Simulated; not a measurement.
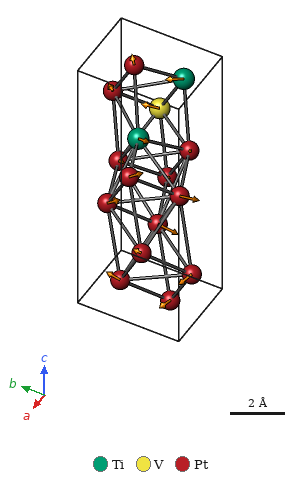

A relaxation of crystalline Ti$_{2}$VPt$_{13}$ (a generated structure, set up in P1) (coarse preliminary run). The starting structure is drawn; orange arrows show the displacements (the part carried along by the change of the cell is left out), magnified 30 times.

Style: ball-and-stick. Shown: the cell of the calculation, from a free direction.

Case: elements placed on the hcp lattice at random, relaxed further on a centred mesh.

Level of theory: DFT PBE, scalar-relativistic, plane waves, PAW.

The input:
```yaml
crystal:
  lattice:
    - [2.7697643633, -4.798030915, -0.0018203412]
    - [2.7680287948, 4.7970288954, -0.0332180708]
    - [-0.0560614594, -0.0290039805, 9.3219637868]
  atoms:
    - { symbol: Ti, position: [0.3415262244, 0.683929812, 0.6104739365] }
    - { symbol: Ti, position: [0.1565866719, 0.313889569, 0.8876297002] }
    - { symbol: V, position: [0.6657705341, 0.3324724448, 0.8728891676] }
    - { symbol: Pt, position: [0.3319822127, 0.1588389912, 0.1113493876] }
    - { symbol: Pt, position: [0.3379554092, 0.1810898948, 0.6420089904] }
    - { symbol: Pt, position: [0.8261760221, 0.1589165721, 0.1113229366] }
    - { symbol: Pt, position: [0.8416379321, 0.181010535, 0.6420329919] }
    - { symbol: Pt, position: [0.3284673238, 0.6577569176, 0.1189006219] }
    - { symbol: Pt, position: [0.8262606719, 0.6534160709, 0.11656465] }
    - { symbol: Pt, position: [0.8329409399, 0.6670998903, 0.6296256689] }
    - { symbol: Pt, position: [0.6738591017, 0.3480190556, 0.3740168532] }
    - { symbol: Pt, position: [0.1734517416, 0.3474157562, 0.3811874915] }
    - { symbol: Pt, position: [0.6721247977, 0.8476709926, 0.3804000651] }
    - { symbol: Pt, position: [0.6461314485, 0.8042560893, 0.8653944471] }
    - { symbol: Pt, position: [0.1749947658, 0.8478223265, 0.3804298579] }
    - { symbol: Pt, position: [0.1578068296, 0.8039603319, 0.8652447307] }
  symmetry: { detect: false }
basis:
  ecutwfc: 420
kpoints:
  mp_grid: { grid: [4, 4, 3] }
hamiltonian:
  xc: pbe
scf:
  occupations: { method: gaussian, width: 0.1 }
  lower_state_search: "off"
output:
  forces: true
  stress: true
  eigenvalues: true
relax:
  adjacent_minimum: "off"
  f_tol: 0.04
  max_steps: 25
  cell: { stress_tol: 0.3 }
```

Command:
```bash
dft run input.yaml --threads 4 --pin off --max-ram 9216MiB --backend cpu --events-out ev --progress --plain --runs-dir out
```

> Describe the change and its energy.

The energy falls by 53.7 meV per cell of the calculation in 2 accepted moves (3 points after the start). Largest force component: 0.14 eV/Å at the start, 0.03 eV/Å at the end. The pressure goes from 0.44 to −0.17 GPa. The SCF was repeated once at an unchanged geometry on a basis and grid sized afresh for the cell, which shifted the energy by 0.3 meV per cell of the calculation at most. The largest move relative to the cell is that of Pt11, 0.029 Å roughly along [−2 −3 −1]. By element the largest moves are Pt 0.029 Å, Ti 0.025 Å, V 0.025 Å. The drawn cell changes as follows: a 5.540 → 5.586 Å (+0.8 %), b 5.538 → 5.581 Å (+0.8 %), c 9.322 → 9.195 Å (−1.4 %), α 90.7° → 91.0°; the volume changes by +0.2 %. Some distances before and after: V3–Pt14 2.873 → 2.914 Å, Pt4–Pt16 2.838 → 2.797 Å, Pt9–Pt13 2.966 → 2.927 Å, Pt4–Pt11 2.938 → 2.900 Å. The space group stays Cm (No. 8).

Run time: the PBE cell relaxation behind this (16 atoms in its input) took 3.1 min (wall time) on 4 threads of Intel Xeon at 2.5 GHz (Skylake/Cascade Lake), with a peak memory of 1.6 GiB. The host was shared, so the time is rough. The program was a development build.
